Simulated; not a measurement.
```xyz
7

F     1.3459   -0.4631    1.1443
C     0.2855   -1.0020    0.5678
F     0.0704   -2.1688    1.1215
N    -0.4073   -0.5255   -0.3295
P    -0.0892    0.9174   -1.1923
H     0.2852    1.7975   -0.1360
H    -1.4293    1.3765   -1.2215
```

Geometry: PBE0-D4/def2-TZVP.

These are results of RKS PBE0-D4/def2-TZVPP, not measurements.

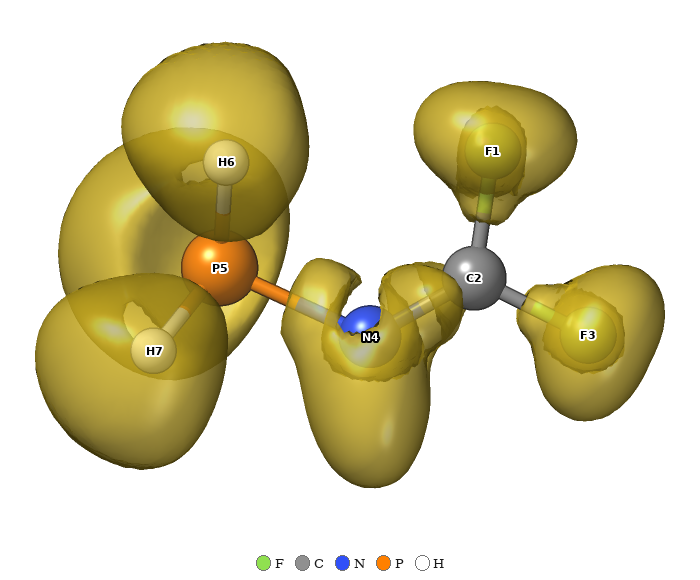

CH₂F₂NP (SMILES FC(F)=NP). Isosurface of the electron localisation function at 0.75 (yellow), seen across its widest extent. Only the valence region is drawn (cores and ρ < 0.01 e/Å³ removed).

What do the ELF domains correspond to?

The surface consists of two regions on F in which the atom's valence shell and bonds are merged, one region on N in which the atom's valence shell and bonds are merged and one joined region spread over several atoms (H, P), in which their bonds and any lone pairs are merged.

Values along some short contacts:
C–N (1.23 Å): the ELF peaks at about 0.90 between the atoms (a multiple bond). C–F (1.31 Å): the ELF peaks at about 0.85 between the atoms (a shared but strongly polarised pair).

Run time: the PBE0-D4/def2-TZVPP single point behind this (7 atoms in its input) took 3 s (wall time) on 2 threads of Arm Neoverse V1. Command: `dft run in.yaml --threads 2 --pin off --events-out ev --progress --plain --max-ram 4352MiB`. The host was shared with other jobs. The program was a development build.
